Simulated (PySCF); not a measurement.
# C7H14O2Si: what the fields show

Input

```
{"job": {"kind": "nmr", "xc": "PBE0", "basis": "pcSseg-1"}, "charge": 0, "multiplicity": 1}
C      3.505442    -0.643802     1.043567
C      2.642149     0.560786     1.266406
O      3.032876     1.639792     1.636002
O      1.350109     0.326155     1.010781
Si     0.229826     1.615042     1.242491
C     -1.428287     0.854555     0.835689
C     -1.816696    -0.345885     1.707054
C     -3.320830    -0.523561     1.452546
C     -3.849719     0.874940     1.059597
C     -2.620123     1.801263     1.035233
H      4.550371    -0.403249     1.267716
H      3.406965    -0.980481     0.001137
H      3.158428    -1.468974     1.682630
H      0.575618     2.735744     0.324589
H      0.267399     2.051799     2.667280
H     -1.401158     0.532375    -0.222765
H     -1.639230    -0.102557     2.770031
H     -1.226759    -1.247000     1.483409
H     -3.839451    -0.941524     2.328384
H     -3.477839    -1.235922     0.627635
H     -4.320055     0.842631     0.064864
H     -4.618978     1.243414     1.754954
H     -2.522815     2.320254     2.005670
H     -2.687103     2.582523     0.262875
```

Launched as:

```sh
OMP_NUM_THREADS=1 python probes_run.py task.json out
```

Geometry: PBE0-D3(BJ)/def2-SVP.

Level of theory: PBE0/pcSseg-1, SCF density, gas phase, non-relativistic (PySCF 2.14.0).

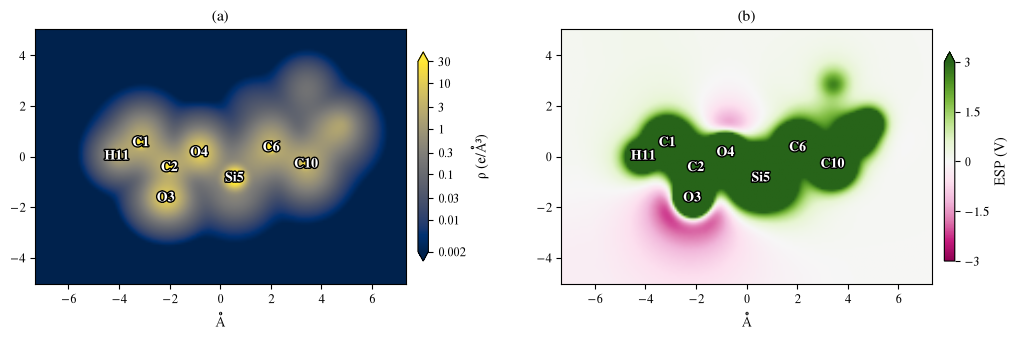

Figure 1. (a) total electron density; (b) molecular electrostatic potential on the plane of atoms C1, C2 and O3.

> What does the map show?

The plane passes through C, O, Si and H nuclei. C–O (1.21 Å): ρ at the midpoint is about 3.3 e/Å³. C–C (1.50 Å): ρ is about 1.8 e/Å³ halfway. Si–O (1.72 Å): the density is about 0.96 e/Å³ at the midpoint. C–Si (1.87 Å): ρ is about 0.99 e/Å³ halfway. C–H (1.10 Å): ρ at the midpoint is about 2 e/Å³. In this plane, outside the dense part of the molecule, the potential is most negative (−2.2 V) near O3.

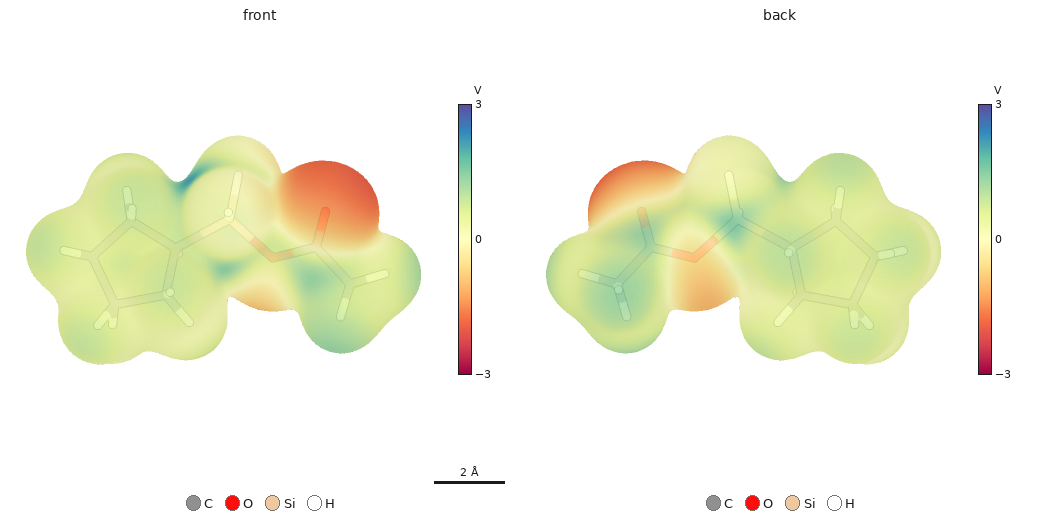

Figure 2. The molecular electrostatic potential painted on the density surface at 0.004 e/bohr³, seen from the front and from behind; red is negative and blue positive.

> Where is the surface potential most negative and most positive?

The most negative region (about −1.9 V) lies over O3, the most positive (about +1.8 V) over Si5. O3 is a likely acceptor of a hydrogen bond.

Cost: the PBE0/pcSseg-1 NMR shielding run behind this (24 atoms in its input) took 74 s (wall time) on one thread of Arm Neoverse V1, with a peak memory of 1.2 GiB. The host was shared, so the time is rough.
